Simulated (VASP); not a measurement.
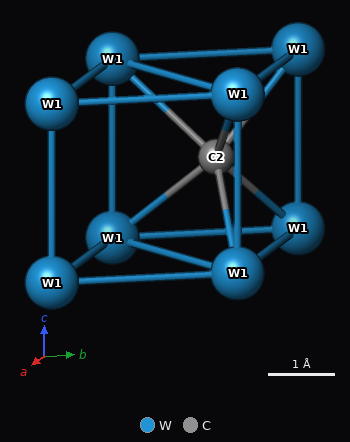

Fig. 1: The input geometry (ball-and-stick view of the cell of the calculation, seen slightly off an axis; atoms are numbered from 1 in the order of the input). Near neighbours in the crystal (not all of them lie inside the picture): W has 6 C at 2.19 Å and 8 W at 2.83 to 2.90 Å; C has 6 W at 2.19 Å.

## Potential calculation, with input and output: WC

System: WC (2 atoms in the cell).
Method: Kohn-Sham DFT of a periodic cell, PBEsol, VASP PAW PBE potentials, recommended, no spin polarisation (VASP 6.6.1).

The structure was built on a prototype by a generator; it need not be a known phase.

**INCAR**
```
SYSTEM = WC
PREC = Accurate ; ENCUT = 520
EDIFF = 1E-7 ; ISMEAR = 1
SIGMA = 0.1 ; LREAL = .FALSE.
LASPH = .TRUE. ; NELM = 80
ALGO = Fast ; ISIF = 2
LWAVE = .FALSE. ; LCHARG = .TRUE.
GGA = PS ; LVHAR = .TRUE.
```

**KPOINTS**
```
regular mesh
0
G
  16 16 14
  0 0 0
```

**POSCAR**
```
WC                                      
1.0
    2.9008970793     -0.0000000000     -0.0000000000
   -1.4504485396      2.5122505634      0.0000000000
    0.0000000000     -0.0000000000      2.8307032867
  W               C             
     1     1
Direct
     0.0000000000000000    0.0000000000000000    0.0000000000000000
     0.3333333300000021    0.6666666699999979    0.5000000000000000
```

Run on 1 thread of Intel Xeon (Sapphire Rapids), 64 GiB of memory available, shared host.

Run as:
```bash
cat potpaw_PBE.64/W_sv/POTCAR potpaw_PBE.64/C/POTCAR > POTCAR
mpirun -np 1 vasp_std > vasp.out
```

**OSZICAR**
```
N       E                     dE             d eps       ncg     rms          rms(c)
DAV:   1     0.111122148914E+03    0.11112E+03   -0.98050E+03  6240   0.154E+03
DAV:   2    -0.228446477099E+02   -0.13397E+03   -0.13036E+03  7150   0.384E+02
DAV:   3    -0.267702766226E+02   -0.39256E+01   -0.38968E+01  7589   0.610E+01
DAV:   4    -0.268074486638E+02   -0.37172E-01   -0.37148E-01  6900   0.626E+00
DAV:   5    -0.268077559383E+02   -0.30727E-03   -0.30725E-03  7360   0.584E-01    0.335E+01
RMM:   6    -0.239421156154E+02    0.28656E+01   -0.66866E+00  7699   0.197E+01    0.100E+01
RMM:   7    -0.239240325454E+02    0.18083E-01   -0.63015E-01  8108   0.620E+00    0.562E+00
RMM:   8    -0.239002768351E+02    0.23756E-01   -0.97461E-02  7996   0.238E+00    0.588E-01
RMM:   9    -0.239006156222E+02   -0.33879E-03   -0.30992E-02  8359   0.115E+00    0.187E-01
RMM:  10    -0.239000791471E+02    0.53648E-03   -0.35267E-03  8070   0.576E-01    0.115E-01
RMM:  11    -0.239000894893E+02   -0.10342E-04   -0.68651E-04  8552   0.215E-01    0.230E-02
RMM:  12    -0.239000975672E+02   -0.80779E-05   -0.97038E-05  8556   0.976E-02    0.246E-02
RMM:  13    -0.239000984009E+02   -0.83371E-06   -0.20666E-05  8372   0.433E-02    0.248E-03
RMM:  14    -0.239000986737E+02   -0.27277E-06   -0.35116E-06  8488   0.202E-02    0.177E-03
RMM:  15    -0.239000987860E+02   -0.11232E-06   -0.69591E-07  6935   0.822E-03    0.750E-04
RMM:  16    -0.239000987822E+02    0.37667E-08   -0.14755E-07  5410   0.392E-03
   1 F= -.23900099E+02 E0= -.23900049E+02  d E =-.150669E-03
```

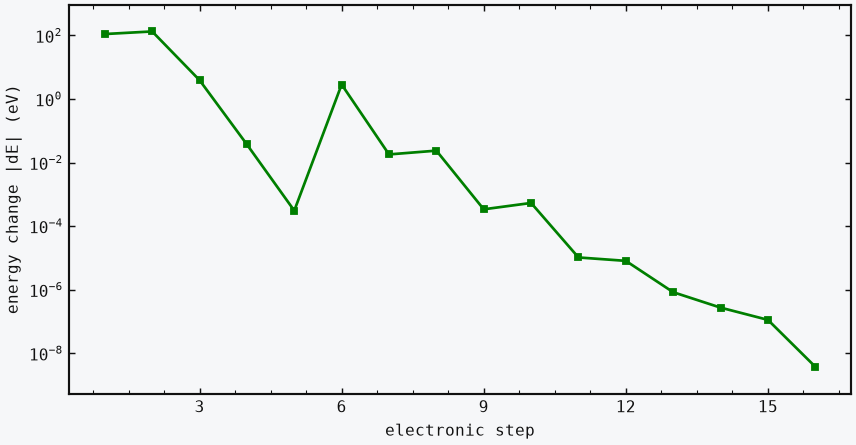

Fig. 2: Convergence of the self-consistent field: energy change |dE| against the electronic step. It takes 16 electronic steps. The density is held fixed in the first few steps, and dE rises again when its update begins.

**Parts of OUTCAR**
```
SYSTEM = WC
   PREC = Accurate
   ENCUT = 520
   EDIFF = 1E-7
   ISMEAR = 1
   LREAL = .FALSE.
   LASPH = .TRUE.
   NELM = 80
   ISIF = 2
   GGA = PS

 ion  position               nearest neighbor table
   1  0.000  0.000  0.000-   2 2.19   2 2.19   2 2.19   2 2.19   2 2.19   2 2.19
   2  0.333  0.667  0.500-   1 2.19   1 2.19   1 2.19   1 2.19   1 2.19   1 2.19

  LATTYP: Found a hexagonal cell.
 ALAT       =     2.9008970793
 C/A-ratio  =     0.9758027291

  Lattice vectors:

 A1 = (   2.9008970793,   0.0000000000,   0.0000000000)
 A2 = (  -1.4504485396,   2.5122505634,   0.0000000000)
 A3 = (   0.0000000000,   0.0000000000,   2.8307032867)

Analysis of symmetry for initial positions (statically):
=====================================================================
 Subroutine PRICEL returns:
 Original cell was already a primitive cell.

 Routine SETGRP: Setting up the symmetry group for a
 hexagonal supercell.

 Subroutine GETGRP returns: Found 12 space group operations
 (whereof 12 operations were pure point group operations)
 out of a pool of 24 trial point group operations.

The static configuration has the point symmetry D_3h.

Analysis of symmetry for dynamics (positions and initial velocities):
=====================================================================
 Subroutine PRICEL returns:
 Original cell was already a primitive cell.

 Routine SETGRP: Setting up the symmetry group for a
 hexagonal supercell.

 Subroutine GETGRP returns: Found 12 space group operations
 (whereof 12 operations were pure point group operations)
 out of a pool of 24 trial point group operations.

The dynamic configuration has the point symmetry D_3h.

 Subroutine INISYM returns: Found 12 space group operations
 (whereof 12 operations are pure point group operations),
 and found     1 'primitive' translations

----------------------------------------------------------------------------------------

                                     Primitive cell

  volume of cell :      20.6295

  direct lattice vectors                    reciprocal lattice vectors
     2.900897079  0.000000000  0.000000000     0.344720951  0.199024734  0.000000000
    -1.450448540  2.512250563  0.000000000     0.000000000  0.398049468  0.000000000
     0.000000000  0.000000000  2.830703287     0.000000000  0.000000000  0.353269099

  length of vectors
     2.900897079  2.900897078  2.830703287     0.398049468  0.398049468  0.353269099

  position of ions in fractional coordinates (direct lattice)
     0.000000000  0.000000000  0.000000000
     0.333333330  0.666666670  0.500000000

  ion indices of the primitive-cell ions
   primitive index   ion index
                 1           1
                 2           2

----------------------------------------------------------------------------------------

 KPOINTS: regular mesh

Automatic generation of k-mesh.
 Grid dimensions read from file:
 generate k-points for:   16   16   14

 Generating k-lattice:

  Cartesian coordinates                     Fractional coordinates (reciprocal lattice)
     0.021545059  0.012439046  0.000000000     0.062500000  0.000000000  0.000000000
     0.000000000  0.024878092  0.000000000     0.000000000  0.062500000  0.000000000
     0.000000000  0.000000000  0.025233507     0.000000000  0.000000000  0.071428571

  Length of vectors
     0.024878092  0.024878092  0.025233507

  Shift w.r.t. Gamma in fractional coordinates (k-lattice)
     0.000000000  0.000000000  0.000000000

 Subroutine IBZKPT returns following result:
 ===========================================

 Found    240 irreducible k-points:

 Following reciprocal coordinates:
            Coordinates               Weight
  0.000000  0.000000  0.000000      1.000000
  0.062500 -0.000000  0.000000      6.000000
  0.125000 -0.000000  0.000000      6.000000
  0.187500 -0.000000  0.000000      6.000000
  0.250000 -0.000000  0.000000      6.000000
  0.312500 -0.000000  0.000000      6.000000
  0.375000 -0.000000  0.000000      6.000000
  0.437500 -0.000000  0.000000      6.000000
  0.500000 -0.000000  0.000000      3.000000
  0.062500  0.062500  0.000000      6.000000
  0.125000  0.062500  0.000000     12.000000
  0.187500  0.062500  0.000000     12.000000
  0.250000  0.062500  0.000000     12.000000
  0.312500  0.062500  0.000000     12.000000
  0.375000  0.062500  0.000000     12.000000
  0.437500  0.062500  0.000000     12.000000
  0.125000  0.125000  0.000000      6.000000
  0.187500  0.125000  0.000000     12.000000
  0.250000  0.125000  0.000000     12.000000
  0.312500  0.125000  0.000000     12.000000
  0.375000  0.125000  0.000000     12.000000
  0.437500  0.125000  0.000000      6.000000
  0.187500  0.187500  0.000000      6.000000
  0.250000  0.187500  0.000000     12.000000
 [... further k-points ...]
   k-points           NKPTS =    240   k-points in BZ     NKDIM =    240   number of bands    NBANDS=     13
   number of dos      NEDOS =    301   number of ions     NIONS =      2
   total plane-waves  NPLWV =  13824
   dimension x,y,z NGX =    24 NGY =   24 NGZ =   24
   dimension x,y,z NGXF=    48 NGYF=   48 NGZF=   48
   ions per type =               1   1
   NGX,Y,Z   is equivalent  to a cutoff of  13.75, 13.75, 14.10 a.u.
   NGXF,Y,Z  is equivalent  to a cutoff of  27.51, 27.51, 28.19 a.u.
 SYSTEM =  WC
   PREC   = accura    normal or accurate (medium, high low for compatibility)
   ISTART =      0    job   : 0-new  1-cont  2-samecut
   ICHARG =      2    charge: 1-file 2-atom 10-const
   ISPIN  =      1    spin polarized calculation?
   LNONCOLLINEAR =      F non collinear calculations
   LSORBIT =      F    spin-orbit coupling
   LASPH  =      T    aspherical Exc in radial PAW
   ENCUT  =  520.0 eV  38.22 Ry    6.18 a.u.   5.39  5.39  5.26*2*pi/ulx,y,z
   NELM   =     80;   NELMIN=  2; NELMDL= -5     # of ELM steps
   EDIFF  = 0.1E-06   stopping-criterion for ELM
   LREAL  =      F    real-space projection
   EDIFFG = 0.1E-05   stopping-criterion for IOM
   NSW    =      0    number of steps for IOM
   IBRION =     -1    ionic relax: 0-MD 1-quasi-New 2-CG
   NFREE  =      0    steps in history (QN), initial steepest desc. (CG)
   ISIF   =      2    stress and relaxation
   ISYM   =      2    0-nonsym 1-usesym 2-fastsym
   POTIM  = 0.5000    time-step for ionic-motion
   TEBEG  =    0.0;   TEEND  =   0.0 temperature during run
   PSTRESS=    0.0 pullay stress
   NELECT =      18.0000    total number of electrons
   NUPDOWN=      -1.0000    fix difference up-down
   EMIN   =  10.00;   EMAX   =-10.00  energy-range for DOS
   EFERMI =   0.00;   METHOD = LEGACY
   ISMEAR =     1;   SIGMA  =   0.10  broadening in eV -4-tet -1-fermi 0-gaus
   EFERMI_NEDOS =   21; number of points for ismear=-14 and -15
   IALGO  =     68    algorithm
   IMIX   =      4    mixing-type and parameters
     AMIX     =   0.40;   BMIX     =  1.00
     AMIX_MAG =   1.60;   BMIX_MAG =  1.00
  volume/ion in A,a.u.               =      10.31        69.61
  Fermi-wavevector in a.u.,A,eV,Ry     =   1.564357  2.956206 33.296340  2.447212
  Thomas-Fermi vector in A             =   2.666992
   LORBIT       =      0    0 simple, 1 ext, 2 COOP (PROOUT), +10 PAW based schemes
   GGA     = PS    functional components
   LHFCALC =     F    Hartree Fock is set to
   AEXX    =    0.0000 exact exchange contribution
   IVDW    =     0    specifies the selected vdW correction
   LEPSILON=     F    determine dielectric tensor
   LRPA    =     F    only Hartree local field effects (RPA)
 non-spin polarized calculation
 RMM-DIIS sequential band-by-band and
 Methfessel and Paxton  Order N= 1 SIGMA  =   0.10
  energy-cutoff  :      520.00
  volume of cell :       20.63
 maximum number of plane-waves:       580
 NGX is ok and might be reduce to    24
   NGX = 11   NGY = 11   NGZ = 11

 number of electron      18.0000001 magnetization

 Free energy of the ion-electron system (eV)
  ---------------------------------------------------
  ext. energy  EPLUGINS =         0.00000000
  ---------------------------------------------------
  free energy    TOTEN  =       -23.90009878 eV

  energy without entropy =      -23.89994811  energy(sigma->0) =      -23.90004856

 E-fermi :  10.9708     XC(G=0): -13.9604     alpha+bet :-18.8608

 val. band max:       10.9601112539   @ k =   0.4375  -0.0000   0.5000
 cond. band min:      11.0025889439   @ k =   0.4375   0.0625   0.4286
 fundamental gap:      0.0424776900
 Fermi energy:        10.9707692936

 k-point     1 :       0.0000    0.0000    0.0000
  band No.  band energies     occupation
      1     -62.9032      2.00000
      2     -26.8891      2.00000
      3     -26.7852      2.00000
      4     -26.7852      2.00000
      5      -3.4562      2.00000
      6       6.6537      2.00000
      7       7.6616      2.00000
      8       7.6616      2.00000
      9      11.1369     -0.04050
     10      14.2727      0.00000
     11      14.2727      0.00000
     12      16.7065      0.00000
     13      16.7065      0.00000

 k-point     2 :       0.0625   -0.0000    0.0000
  band No.  band energies     occupation
      1     -62.9009      2.00000
      2     -26.8848      2.00000
      3     -26.8189      2.00000
      4     -26.7928      2.00000
      5      -3.3516      2.00000
      6       6.6909      2.00000
      7       7.5121      2.00000
      8       7.7593      2.00000
      9      10.8128      2.04798
     10      14.2346      0.00000
     11      14.6312      0.00000
     12      16.4901      0.00000
     13      16.6314      0.00000

 k-point     3 :       0.1250   -0.0000    0.0000
  band No.  band energies     occupation
      1     -62.8944      2.00000
      2     -26.9141      2.00000
      3     -26.8724      2.00000
      4     -26.8144      2.00000
      5      -3.0480      2.00000
      6       6.6054      2.00000
      7       7.3236      2.00000
      8       8.0429      2.00000
      9      10.1233      2.00000
     10      14.1282      0.00000
     11      15.4069      0.00000
     12      15.9342      0.00000
     13      16.4317      0.00000

 k-point     4 :       0.1875   -0.0000    0.0000
  band No.  band energies     occupation
      1     -62.8846      2.00000
      2     -27.0541      2.00000
      3     -26.8539      2.00000
      4     -26.8466      2.00000
      5      -2.5757      2.00000
      6       6.0964      2.00000
      7       7.4966      2.00000
      8       8.4829      2.00000
      9       9.3767      2.00000
     10      13.9737      0.00000
     11      15.2628      0.00000
     12      16.1701      0.00000
     13      16.2439      0.00000

 k-point     5 :       0.2500   -0.0000    0.0000
  band No.  band energies     occupation
      1     -62.8730      2.00000
      2     -27.2157      2.00000
      3     -26.8842      2.00000
      4     -26.8319      2.00000
      5      -1.9821      2.00000
      6       5.4637      2.00000
      7       7.7463      2.00000
      8       8.6968      2.00000
      9       9.0277      2.00000
     10      13.7982      0.00000
     11      14.7446      0.00000
     12      15.9154      0.00000
     13      16.9581      0.00000

 [... the levels of 18 k-points are left out ...]

 k-point    24 :       0.2500    0.1875    0.0000
  band No.  band energies     occupation
      1     -62.8498      2.00000
      2     -27.4363      2.00000
      3     -27.0605      2.00000
      4     -26.7875      2.00000
      5      -0.5299      2.00000
      6       4.5574      2.00000
      7       7.6587      2.00000
      8       7.8229      2.00000
      9       9.9851      2.00000
     10      12.6491     -0.00000
     11      13.7498      0.00000
     12      16.0944      0.00000
     13      18.8555      0.00000

 [... further k-points ...]

------------------------ aborting loop because EDIFF is reached ----------------------------------------

  FORCE on cell =-STRESS in cart. coord.  units (eV):
  Direction    XX          YY          ZZ          XY          YZ          ZX
  --------------------------------------------------------------------------------------
  -------------------------------------------------------------------------------------
  Total        0.0124928      0.0124928      0.0031293      0.0000000      0.0000000      0.0000000
  in kB        0.9702411      0.9702411      0.2430373      0.0000000      0.0000000      0.0000000
  external PRESSURE =       0.7278399 kB  Pullay stress =       0.0000000 kB

 VOLUME and BASIS-vectors are now :
 -----------------------------------------------------------------------------
  energy-cutoff  :      520.00
  volume of cell :       20.63
      direct lattice vectors                 reciprocal lattice vectors
     2.900897079  0.000000000  0.000000000     0.344720951  0.199024734  0.000000000
    -1.450448540  2.512250563  0.000000000     0.000000000  0.398049468  0.000000000
     0.000000000  0.000000000  2.830703287     0.000000000  0.000000000  0.353269099

 POSITION                                       TOTAL-FORCE (eV/Angst)
 -----------------------------------------------------------------------------------
      0.00000      0.00000      0.00000        -0.000000      0.000000      0.000000
     -0.00000      1.67483      1.41535         0.000000      0.000000      0.000000
 -----------------------------------------------------------------------------------
    total drift:                                0.000003     -0.000002     -0.000000

  FREE ENERGIE OF THE ION-ELECTRON SYSTEM (eV)
  ---------------------------------------------------
  free  energy   TOTEN  =       -23.9000987822 eV

  energy  without entropy=      -23.8999481134  energy(sigma->0) =      -23.90004856
```

**CONTCAR**
```
WC
   1.00000000000000
     2.9008970793000000    0.0000000000000000    0.0000000000000000
    -1.4504485396000000    2.5122505633999999    0.0000000000000000
     0.0000000000000000    0.0000000000000000    2.8307032866999999
  W               C
     1     1
Direct
     0.0000000000000000    0.0000000000000000    0.0000000000000000
     0.3333333300000021    0.6666666699999979    0.5000000000000000

  0.00000000E+00  0.00000000E+00  0.00000000E+00
  0.00000000E+00  0.00000000E+00  0.00000000E+00
```

**Results in brief**

| quantity | value |
| --- | --- |
| outcome | converged |
| space group (tolerance 0.01 Å) | P-6m2 (187) |
| electrons treated | 18 |
| free energy | −23.9001 eV |
| Fermi energy of the self-consistent step | 10.971 eV |
| gap on the k-point mesh | none (metallic) |
| pressure | 0.07 GPa |
| largest force (length of the vector) | under 0.001 eV/Å |
| wall time | 34 s |
| peak memory | 0.2 GiB |

**Notes**

Spin–orbit coupling is left out, which matters for W.
